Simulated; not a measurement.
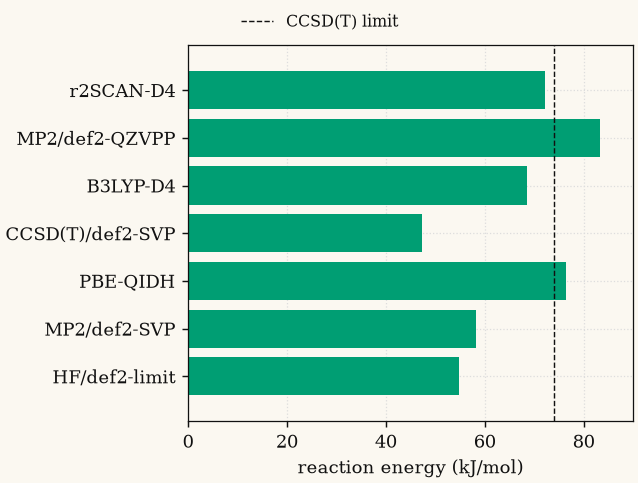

Electronic reaction energy of C₄H₁₀Si (CC[Si]CC) [singlet] + InHOF₂ ([OH][In]([F])[F]) → C₂H₅F₂InO (CC[O][In]([F])[F]) + C₂H₆Si (CC[SiH]) [singlet] (SMILES in brackets) at several levels (functionals in def2-TZVPP unless a basis is named), isolated molecules at PBE0-D4 triple-zeta geometries, minima by their frequencies, no zero-point or thermal terms. The line is frozen-core CCSD(T) at the basis limit (MP2 extrapolated from triple and quadruple zeta, plus CCSD(T) less MP2 in a smaller set). PBE-QIDH holds a correlation term that converges slowly with the basis, so part of the distance to the limit is basis error. No dispersion term is added to PBE-QIDH. The distance of MP2/def2-QZVPP, CCSD(T)/def2-SVP and MP2/def2-SVP to the limit includes basis error. Core potentials past Kr.

> Which level comes closest to the line (CCSD(T) limit), and which misses most?

Closest r2SCAN-D4 (72.1 kJ/mol), against 73.9 kJ/mol; farthest CCSD(T)/def2-SVP (47.2 kJ/mol).

> What do zero-point energy and temperature add?

Zero-point change −5.1 kJ/mol; at 298.15 K and 1 bar the CCSD(T) limit plus thermal terms gives an enthalpy of reaction of 68.4 and a free energy of 69.4 kJ/mol (harmonic PBE0-D4 modes, ideal gas).

Caveats: outer-core shells are correlated without core-valence functions, which makes the correlated values less sure; spin-orbit coupling is left out, and with In it can shift these values; one conformer of each flexible molecule.
